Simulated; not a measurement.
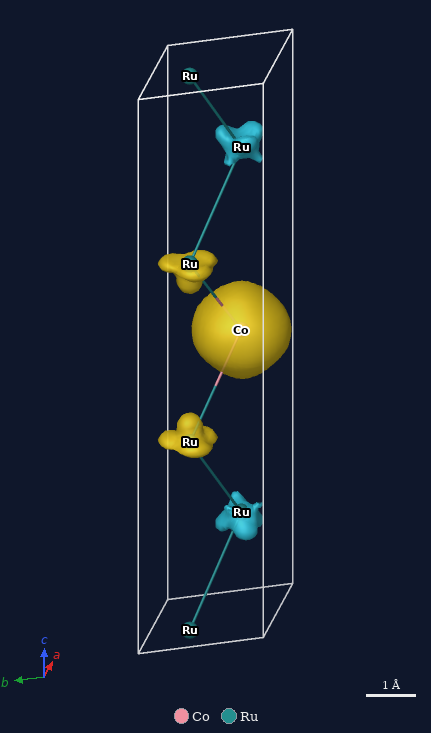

Figure. CoRu$_{5}$. Isosurfaces of the spin density at +0.02 (yellow) and −0.02 e/Å³ (cyan), seen at an oblique angle. Sticks mark near contacts.

Space group P-6m2; a structure generated by program, which may or may not match a known phase; spin-polarised.

Computed with DFT PBE, scalar-relativistic, plane waves, PAW.

Core electrons are frozen (PAW), and the valence fields are smoothed inside the atomic spheres.

### Describe the spin distribution.

The largest spin moments sit on Co: +1.3 μB in one cell of 6 atoms: parallel main moments, as they must be, since the calculation's own cell holds one magnetic site. The cell of the calculation (6 atoms) carries 1.2 μB of net spin moment.

Time and hardware: the PBE cell relaxation behind this (6 atoms in its input) needed 2.6 min on 4 threads of Arm Neoverse V2, with a peak memory of 0.96 GiB. The host was shared with other jobs. The program was a development build.
